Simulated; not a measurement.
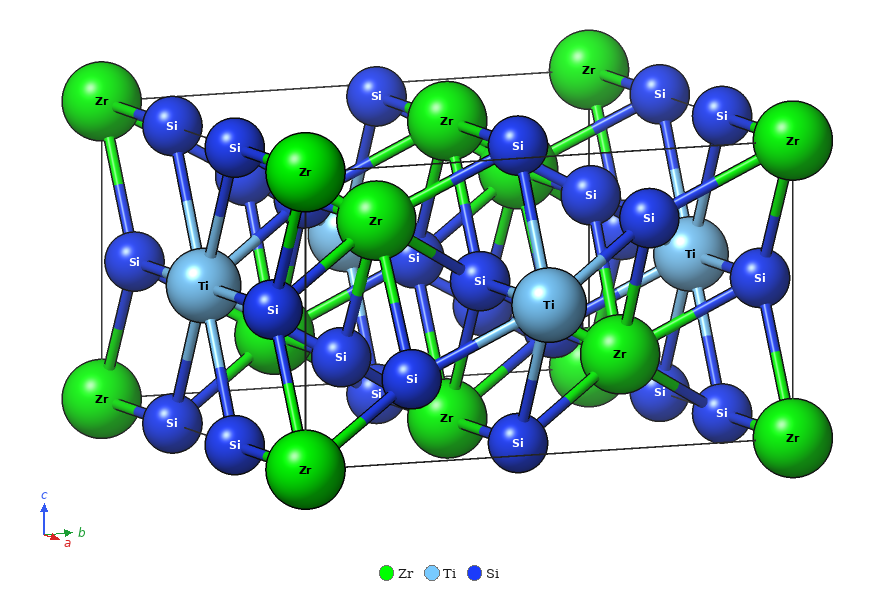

A ball-and-stick rendering, viewed slightly off an axis. The lines enclose the conventional unit cell; boundary atoms appear with their images.

Zr3TiSi8, space group C222 (No. 21), a = 8.603 Å, b = 8.893 Å, c = 5.039 Å, α = 90.00°, β = 90.00°, γ = 90.00°. The structure was taken from a structure type filled with these elements by a generator (whether the compound takes this form wasn't checked). Earlier steps of the study may have refined or changed the cell and positions. The program was used for an electronic-structure calculation on it.

This one geometry was computed with an electronic-structure code (DFT, plane waves, PAW) at three levels of theory: r2SCAN, PBEsol and PBE.

**Which level gives the highest pressure at this volume, and what does that say about its equilibrium volume?**

Highest: PBE (0.0 GPa), which points to the largest equilibrium volume. Lowest, with the smallest volume: PBEsol (-3.7 GPa). Levels within 0.5 GPa of each other can't be told apart.

**How does the band gap change with the level of theory?**

All levels give a metal.

**Collect the results in a table.**

| level | cutoff (eV) | k-mesh of the run's cell | gap (eV) | pressure (GPa) |
| --- | --- | --- | --- | --- |
| r2SCAN | 500 | 6×6×8 | metal | -1.0 |
| PBEsol | 420 | 6×6×8 | metal | -3.7 |
| PBE | 420 | 6×6×8 | metal | 0.0 |

Gaps are taken on the k-mesh, the band path or extra points of each run.

Wall times with 12 atoms in the input: PBE single point, 41 s; PBEsol single point, 41 s; r2SCAN single point, 66 s. They ran on 4 threads of Intel Xeon 6975P-C (Granite Rapids). Launch command: `dft run input.yaml --threads 4 --pin off --max-ram 8192MiB --backend cpu --events-out ev --progress --plain --runs-dir out`. This isn't a like-for-like benchmark. The hosts were shared with other jobs. The program was a development build.
